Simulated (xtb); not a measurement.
**Calculation of the molecule and its ions of BSiH3OF2**

The run: calculation of the molecule and its ions of BSiH3OF2. Method and program: GFN1-xTB (xtb 6.7.1 later snapshot).

The geometry was optimised with GFN2-xTB.

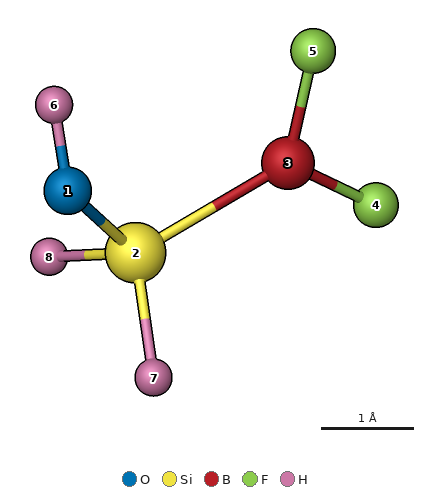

The input geometry (ball-and-stick view, seen at a tilt; atoms are numbered from 1 in the order of the input). Bond lengths as drawn: B–F 1.32 to 1.33 Å, B–Si 1.99 Å, H–O 0.95 Å, H–Si 1.46 to 1.47 Å and O–Si 1.63 Å.

**Input file (input.xyz)**
```
8

O     -0.60377900     0.53687000     1.55404200
Si    -0.09261500    -0.57163800     0.47414200
B      0.55444000     0.29133800    -1.19238900
F      1.29133000    -0.29478400    -2.11822000
F      0.27841800     1.54677500    -1.51705800
H     -1.17597400     1.26810300     1.33756600
H      0.93157600    -1.25313100     1.26093800
H     -1.18339600    -1.52352300     0.20096900
```

Hardware: 1 thread of Arm Neoverse V1, 24 GiB of memory available, shared host.

Command:
```bash
xtb input.xyz -c 0 --vipea --acc 0.1 --gfn2 | tee run.log
```

**Output**
```
* xtb version 6.7.1
   ID    Z sym.   atoms
    1    8 O      1
    2   14 Si     2
    3    5 B      3
    4    9 F      4, 5
    5    1 H      6-8

           -------------------------------------------------
          |                Calculation Setup                |
           -------------------------------------------------

          program call               : xtb input.xyz -c 0 --vipea --acc 0.1 --gfn2
          coordinate file            : input.xyz
          omp threads                :                     1

           -------------------------------------------------
          |                 G F N 1 - x T B                 |
           -------------------------------------------------

      * Hamiltonian:
        H0-scaling (s, p, d)           1.850000    2.250000    2.000000
        zeta-weighting                 0.000000
      * Dispersion:
        s8                             2.400000
        a1                             0.630000
        a2                             5.000000
        s9                             0.000000
      * Repulsion:
        kExp                           1.500000
        rExp                           1.000000
      * Coulomb:
        alpha                          2.000000
        third order                    atomic
        anisotropic                    false
      * Halogen bond correction:
        rad-scale                      1.300000
        damping                        0.440000

          ...................................................
          :                      SETUP                      :
          :.................................................:
          :  # basis functions                  32          :
          :  # atomic orbitals                  31          :
          :  # shells                           17          :
          :  # electrons                        30          :
          :  # halogen bonds                     0          :
          :  max. iterations                   250          :
          :  Hamiltonian                  GFN1-xTB          :
          :  restarted?                      false          :
          :  GBSA solvation                  false          :
          :  PC potential                    false          :
          :  electronic temp.          300.0000000     K    :
          :  accuracy                    0.1000000          :
          :  -> integral cutoff          0.3500000E+02      :
          :  -> integral neglect         0.1000000E-08      :
          :  -> SCF convergence          0.1000000E-06 Eh   :
          :  -> wf. convergence          0.2000000E-05 e    :
          :  Broyden damping             0.4000000          :
          :  net charge                          0          :
          :  unpaired electrons                  0          :
          ...................................................

 iter      E             dE          RMSdq      gap      omega  full diag
   1    -20.0667856 -0.200668E+02  0.687E+00    4.67       0.0  T
   2    -20.1287581 -0.619725E-01  0.386E+00    4.36       1.0  T
   3    -20.1300069 -0.124889E-02  0.103E+00    4.17       1.0  T
   4    -20.1308921 -0.885190E-03  0.221E-01    4.29       1.0  T
   5    -20.1311217 -0.229572E-03  0.126E-01    4.23       1.0  T
   6    -20.1312464 -0.124656E-03  0.134E-02    4.26       2.6  T
   7    -20.1312470 -0.648880E-06  0.983E-03    4.25       3.6  T
   8    -20.1312478 -0.804685E-06  0.764E-04    4.26      46.3  T
   9    -20.1312478 -0.367567E-08  0.365E-04    4.26      96.7  T
  10    -20.1312478 -0.653156E-09  0.215E-04    4.26     164.5  T
  11    -20.1312478 -0.358519E-09  0.134E-05    4.26    2644.3  T
  12    -20.1312478 -0.132161E-11  0.326E-06    4.26   10835.5  T

   *** convergence criteria satisfied after 12 iterations ***

         #    Occupation            Energy/Eh            Energy/eV
      -------------------------------------------------------------
         1        2.0000           -0.8521238             -23.1875
       ...           ...                  ...                  ...
         9        2.0000           -0.5673979             -15.4397
        10        2.0000           -0.5633500             -15.3295
        11        2.0000           -0.5407387             -14.7142
        12        2.0000           -0.5393319             -14.6760
        13        2.0000           -0.5262868             -14.3210
        14        2.0000           -0.4650012             -12.6533
        15        2.0000           -0.4373699             -11.9014 (HOMO)
        16                         -0.2809965              -7.6463 (LUMO)
        17                         -0.1981527              -5.3920
        18                         -0.1516326              -4.1261
        19                         -0.1307687              -3.5584
        20                         -0.0702013              -1.9103
       ...                                ...                  ...
        31                          1.3769623              37.4691
      -------------------------------------------------------------
                  HL-Gap            0.1563734 Eh            4.2551 eV
             Fermi-level           -0.3591832 Eh           -9.7739 eV

 SCC (total)                   0 d,  0 h,  0 min,  0.006 sec
 SCC setup                      ...        0 min,  0.000 sec (  1.203%)
 Dispersion                     ...        0 min,  0.000 sec (  0.580%)
 classical contributions        ...        0 min,  0.000 sec (  0.124%)
 integral evaluation            ...        0 min,  0.001 sec ( 21.757%)
 iterations                     ...        0 min,  0.002 sec ( 38.318%)
 molecular gradient             ...        0 min,  0.002 sec ( 36.165%)
 printout                       ...        0 min,  0.000 sec (  1.637%)

         :::::::::::::::::::::::::::::::::::::::::::::::::::::
         ::                     SUMMARY                     ::
         :::::::::::::::::::::::::::::::::::::::::::::::::::::
         :: total energy             -20.032087366002 Eh    ::
         :: gradient norm              0.041978999384 Eh/a0 ::
         :: HOMO-LUMO gap              4.255137810739 eV    ::
         ::.................................................::
         :: SCC energy               -20.131247816416 Eh    ::
         :: -> electrostatic           0.070646921571 Eh    ::
         :: repulsion energy           0.101131726799 Eh    ::
         :: dispersion energy         -0.001971276385 Eh    ::
         :: halogen bond corr.         0.000000000000 Eh    ::
         :: add. restraining           0.000000000000 Eh    ::
         :: total charge               0.000000000000 e     ::
         :::::::::::::::::::::::::::::::::::::::::::::::::::::

           -------------------------------------------------
          |        vertical delta SCC IP calculation        |
           -------------------------------------------------

 iter      E             dE          RMSdq      gap      omega  full diag
   1    -19.5657644 -0.195658E+02  0.139E+00    4.26       0.0  T
   2    -19.5782920 -0.125277E-01  0.101E+00    3.93       1.0  T
   3    -19.5796806 -0.138863E-02  0.676E-01    3.87       1.0  T
   4    -19.5797663 -0.856885E-04  0.245E-01    3.79       1.0  T
   5    -19.5798488 -0.824675E-04  0.113E-01    3.83       1.0  T
   6    -19.5799563 -0.107534E-03  0.430E-02    3.82       1.0  T
   7    -19.5799644 -0.807479E-05  0.166E-02    3.82       2.1  T
   8    -19.5799675 -0.310133E-05  0.412E-03    3.82       8.6  T
   9    -19.5799676 -0.108436E-06  0.172E-03    3.82      20.5  T
  10    -19.5799676  0.275403E-07  0.220E-03    3.82      16.1  T
  11    -19.5799677 -0.733635E-07  0.112E-04    3.82     316.9  T
  12    -19.5799677 -0.383693E-10  0.865E-05    3.82     408.6  T
  13    -19.5799677 -0.109836E-09  0.117E-05    3.82    3020.6  T
  14    -19.5799677 -0.163070E-11  0.299E-07    3.82  100000.0  T
     SCC iter.                  ...        0 min,  0.002 sec
     gradient                   ...        0 min,  0.002 sec
------------------------------------------------------------------------
empirical IP shift (eV):    4.8455
delta SCC IP (eV):   10.1556
------------------------------------------------------------------------
           -------------------------------------------------
          |        vertical delta SCC EA calculation        |
           -------------------------------------------------

 iter      E             dE          RMSdq      gap      omega  full diag
   1    -20.2107030 -0.202107E+02  0.317E+00    2.99       0.0  T
   2    -20.2759258 -0.652229E-01  0.180E+00    1.59       1.0  T
   3    -20.2814295 -0.550367E-02  0.131E+00    1.34       1.0  T
   4    -20.2829755 -0.154600E-02  0.604E-01    1.05       1.0  T
   5    -20.2830033 -0.278218E-04  0.890E-02    1.12       1.0  T
   6    -20.2830227 -0.194208E-04  0.344E-02    1.11       1.0  T
   7    -20.2830263 -0.354691E-05  0.106E-02    1.11       3.3  T
   8    -20.2830267 -0.428119E-06  0.161E-03    1.11      22.0  T
   9    -20.2830267 -0.733688E-08  0.796E-04    1.11      44.4  T
  10    -20.2830267 -0.215916E-08  0.563E-05    1.11     628.2  T
  11    -20.2830267 -0.700950E-11  0.348E-05    1.11    1015.8  T
  12    -20.2830267 -0.369127E-11  0.639E-06    1.11    5534.8  T
  13    -20.2830267 -0.746070E-13  0.158E-06    1.11   22307.4  T
     SCC iter.                  ...        0 min,  0.002 sec
     gradient                   ...        0 min,  0.002 sec
------------------------------------------------------------------------
empirical EA shift (eV):    4.8455
delta SCC EA (eV):   -0.7154
------------------------------------------------------------------------
           -------------------------------------------------
          |                Property Printout                |
           -------------------------------------------------

    * Orbital Energies and Occupations

         #    Occupation            Energy/Eh            Energy/eV
      -------------------------------------------------------------
         1        2.0000           -0.6021902             -16.3864
       ...           ...                  ...                  ...
         4        2.0000           -0.4460160             -12.1367
         5        2.0000           -0.3854534             -10.4887
         6        2.0000           -0.3628416              -9.8734
         7        2.0000           -0.3575334              -9.7290
         8        2.0000           -0.3352012              -9.1213
         9        2.0000           -0.3267098              -8.8902
        10        2.0000           -0.3207035              -8.7268
        11        2.0000           -0.3171168              -8.6292
        12        2.0000           -0.2967410              -8.0747
        13        2.0000           -0.2835941              -7.7170
        14        2.0000           -0.2607463              -7.0953
        15        2.0000           -0.2053124              -5.5868
        16        1.0000           -0.0264432              -0.7196 (HOMO)
        17                          0.0142895               0.3888 (LUMO)
        18                          0.0663233               1.8047
        19                          0.0907614               2.4697
        20                          0.1365050               3.7145
        21                          0.1486255               4.0443
        22                          0.1856932               5.0530
        23                          0.2558182               6.9612
        24                          0.3048558               8.2955
        25                          0.4247241              11.5573
        26                          0.5665515              15.4167
        27                          0.6620702              18.0158
       ...                                ...                  ...
        31                          1.5989952              43.5109
      -------------------------------------------------------------
                  HL-Gap            0.0407327 Eh            1.1084 eV
             Fermi-level           -0.0609773 Eh           -1.6593 eV

  Mulliken/CM5 charges         n(s)   n(p)   n(d)
     1     -0.53534 -0.71494   1.656  4.880  0.000
     2     -0.01277 -0.16590   1.137  2.017  0.859
     3      0.27914  0.14419   0.862  1.859  0.000
     4     -0.39887 -0.34437   1.809  5.590  0.000
     5     -0.40089 -0.34708   1.811  5.590  0.000
     6      0.32645  0.50772   0.674  0.000  0.000
     7     -0.12019 -0.02910   1.120  0.000  0.000
     8     -0.13752 -0.05053   1.138  0.000  0.000

Wiberg/Mayer (AO) data.
largest (>0.10) Wiberg bond orders for each atom

 ---------------------------------------------------------------------------
     #   Z sym  total        # sym  WBO       # sym  WBO       # sym  WBO
 ---------------------------------------------------------------------------
     1   8      2.190 --     2      1.300     6      0.866
     2  14      4.677 --     3      1.355     1      1.300     7      0.939
                             8      0.934
     3   5      3.156 --     2      1.355     4      0.874     5      0.865
     4   9      0.975 --     3      0.874
     5   9      0.972 --     3      0.865
     6   1      0.903 --     1      0.866
     7   1      0.988 --     2      0.939
     8   1      0.986 --     2      0.934
 ---------------------------------------------------------------------------

Topologies differ in total number of bonds
Writing topology from bond orders to xtbtopo.mol

 dipole moment from electron density (au)
     X       Y       Z
  -1.2472   0.2950   1.1973  total (Debye):    4.458

           -------------------------------------------------
          | TOTAL ENERGY              -20.183866267940 Eh   |
          | GRADIENT NORM               0.172342237146 Eh/α |
          | HOMO-LUMO GAP               1.108393265275 eV   |
           -------------------------------------------------

------------------------------------------------------------------------
------------------------------------------------------------------------
 total:
 *  cpu-time:     0 d,  0 h,  0 min,  0.022 sec
 * ratio c/w:     0.999 speedup
 SCF:
 *  cpu-time:     0 d,  0 h,  0 min,  0.017 sec
 * ratio c/w:     0.999 speedup
```

**Standard error**
```
normal termination of xtb
```

**Key numbers**

| quantity | value |
| --- | --- |
| outcome | converged |
| electrons treated | 30 |
| total energy | −20.032087 hartree |
| dispersion energy | −0.001971 hartree |
| basis functions | 32 |
| peak memory | 0.074 GiB |

**Remarks**

Settings noted for this run: method = gfn2-xtb; task = vipea; x = {"accuracy": 0.1}; geo = {"prev": "A"}.
